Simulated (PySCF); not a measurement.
**NMR shielding calculation of C6H12SSi2**

- system: C6H12SSi2, SMILES CC[Si@H]([SiH3])c1cccs1
- method: GIAO KT2/pcSseg-1 NMR shielding, non-relativistic, IEF-PCM chloroform (PySCF 2.14.0)

The geometry comes from this level: GFN2-xTB. Figures and captions count atoms from 1; the log counts them from 0 in places.

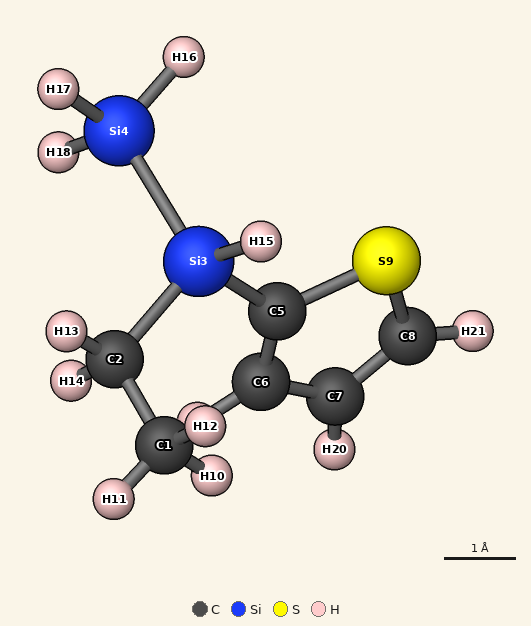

Fig. 1: The structure as given in the input (ball-and-stick view, seen at a tilt; atoms are numbered from 1 in the order of the input). Bond lengths as drawn: C–C 1.36 to 1.52 Å, C–H 1.07 to 1.09 Å, C–S 1.72 to 1.74 Å, C–Si 1.88 to 1.91 Å, H–Si 1.46 to 1.48 Å and Si–Si 2.32 Å.

## The input
```
{"job": {"xc": "KT2", "basis": "pcSseg-1", "solvent": "chloroform", "kind": "nmr", "pop": false}, "charge": 0, "multiplicity": 1}
C     -1.903620    -0.804722     1.755092
C     -1.946601    -0.538019     0.255136
Si    -0.771795     0.860838    -0.308431
Si    -0.926247     1.263631    -2.587529
C      0.978285     0.341095     0.145093
C      1.514667    -0.906337     0.277677
C      2.898129    -0.909478     0.555092
C      3.412444     0.344641     0.623858
S      2.213092     1.545165     0.352432
H     -0.900682    -1.088227     2.065748
H     -2.586235    -1.608324     2.027977
H     -2.188743     0.086832     2.308698
H     -2.966829    -0.276312    -0.030250
H     -1.709067    -1.459501    -0.279675
H     -1.062610     2.040603     0.530847
H     -0.002423     2.313749    -3.020363
H     -2.272113     1.694810    -2.974654
H     -0.621331     0.080563    -3.398935
H      0.929618    -1.804438     0.183811
H      3.480097    -1.803147     0.697343
H      4.423045     0.643520     0.820561
```

The first line tells a small driver script what to run in PySCF; the rest is the geometry in Å.

Launched with:
```bash
OMP_NUM_THREADS=1 python <driver script> task.json out
```

## The program's output
```
coarse grid: 18832 points
cycle   1  E = -1225.2056957599  dE =  8.649e-01  |g| = 5.980e-01  |ddm| = 4.377e+00
cycle   2  E = -1225.0228162159  dE =  1.829e-01  |g| = 9.860e-01  |ddm| = 1.673e+00
cycle   3  E = -1225.3003352170  dE = -2.775e-01  |g| = 1.543e-01  |ddm| = 1.261e+00
cycle   4  E = -1225.3060537550  dE = -5.719e-03  |g| = 6.823e-02  |ddm| = 2.639e-01
cycle   5  E = -1225.3073394798  dE = -1.286e-03  |g| = 1.834e-02  |ddm| = 8.417e-02
cycle   6  E = -1225.3074084487  dE = -6.897e-05  |g| = 9.934e-03  |ddm| = 2.830e-02
cycle   7  E = -1225.3074342596  dE = -2.581e-05  |g| = 3.243e-03  |ddm| = 1.240e-02
cycle   8  E = -1225.3074370851  dE = -2.826e-06  |g| = 5.781e-04  |ddm| = 3.451e-03
final grid: 167312 points
cycle   9  E = -1225.3809415241  dE = -2.120e-04  |g| = 2.579e-02  |ddm| = 6.942e-02
cycle  10  E = -1225.3806004946  dE =  3.410e-04  |g| = 4.135e-02  |ddm| = 6.547e-02
cycle  11  E = -1225.3810583309  dE = -4.578e-04  |g| = 7.157e-03  |ddm| = 5.329e-02
cycle  12  E = -1225.3810709698  dE = -1.264e-05  |g| = 3.013e-03  |ddm| = 1.098e-02
cycle  13  E = -1225.3810735055  dE = -2.536e-06  |g| = 4.545e-04  |ddm| = 3.105e-03
cycle  14  E = -1225.3810735522  dE = -4.672e-08  |g| = 1.853e-04  |ddm| = 5.860e-04
cycle  15  E = -1225.3810735608  dE = -8.611e-09  |g| = 6.682e-05  |ddm| = 2.499e-04
cycle  16  E = -1225.3810735621  dE = -1.289e-09  |g| = 1.536e-05  |ddm| = 8.850e-05
cycle  17  E = -1225.3810735622  dE = -5.753e-11  |g| = 4.490e-06  |ddm| = 1.865e-05
```

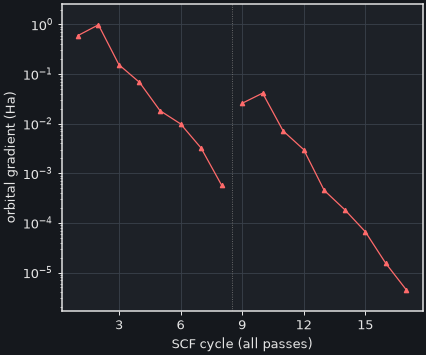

Fig. 2: Convergence of the self-consistent field: orbital gradient against the SCF cycle. The dotted line marks the change from a coarse to the final integration grid. The first 8 cycles use a coarse grid, the final grid takes over at cycle 9, and the field converges after 17 cycles in all.

```
converged SCF energy = -1225.3810735622

GIAO shielding tensors (ppm)
atom      isotropic    diamagn.    paramagn.     s11        s22        s33       span
  0 C      172.264     247.838     -75.574    160.594    168.978    187.220     26.626
  1 C      175.572     254.110     -78.538    166.956    172.915    186.845     19.889
  2 Si     404.328     885.870    -481.542    371.533    398.336    443.115     71.581
  3 Si     476.175     883.086    -406.911    462.120    469.402    497.002     34.882
  4 C       57.185     263.474    -206.289     -9.198     34.621    146.131    155.329
  5 C       57.199     251.716    -194.517    -22.454     46.120    147.932    170.386
  6 C       62.946     253.809    -190.864    -10.104     49.677    149.264    159.369
  7 C       55.373     264.786    -209.413    -24.762     48.653    142.227    166.988
  8 S      270.321    1060.579    -790.258    118.980    292.467    399.514    280.534
  9 H       30.143      32.312      -2.170     24.252     31.777     34.398     10.146
 10 H       30.016      27.940       2.076     24.974     27.023     38.051     13.077
 11 H       30.588      29.684       0.904     26.213     28.675     36.876     10.663
 12 H       30.381      30.716      -0.335     24.924     29.299     36.921     11.997
 13 H       30.114      33.792      -3.678     26.477     28.533     35.333      8.856
 14 H       26.606      30.652      -4.047     23.032     25.897     30.888      7.856
 15 H       28.276      29.069      -0.793     24.221     27.077     33.529      9.308
 16 H       28.254      28.934      -0.679     24.688     25.735     34.340      9.652
 17 H       28.378      29.656      -1.278     24.999     26.882     33.253      8.254
 18 H       24.246      34.424     -10.178     20.306     24.116     28.317      8.010
 19 H       24.252      30.762      -6.510     20.976     24.726     27.054      6.078
 20 H       24.053      30.585      -6.532     21.076     23.460     27.622      6.546
```

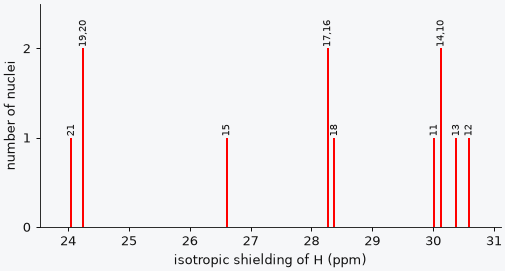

Fig. 3: Isotropic shieldings of the hydrogen nuclei in this fixed geometry, labelled by atom number; shielding grows to the right, so chemical shift grows to the left. The least shielded is H21 (24.1 ppm), the most shielded H12 (30.6 ppm).

## Summary

```tsv
quantity	value
outcome	converged
total energy	−1225.381074 hartree
HOMO	−5.82 eV
LUMO	−1.57 eV
dipole moment	1.49 D
isotropic shielding, C	55.4 to 175.6 ppm
isotropic shielding, Si	404.3 to 476.2 ppm
isotropic shielding, S	270.3 ppm
isotropic shielding, H	24.1 to 30.6 ppm
hardware	1 CPU thread, shared host
wall time	39 s
peak memory	1.1 GiB
```

Hardware: one thread of Arm Neoverse V1. The machine was shared with other jobs.
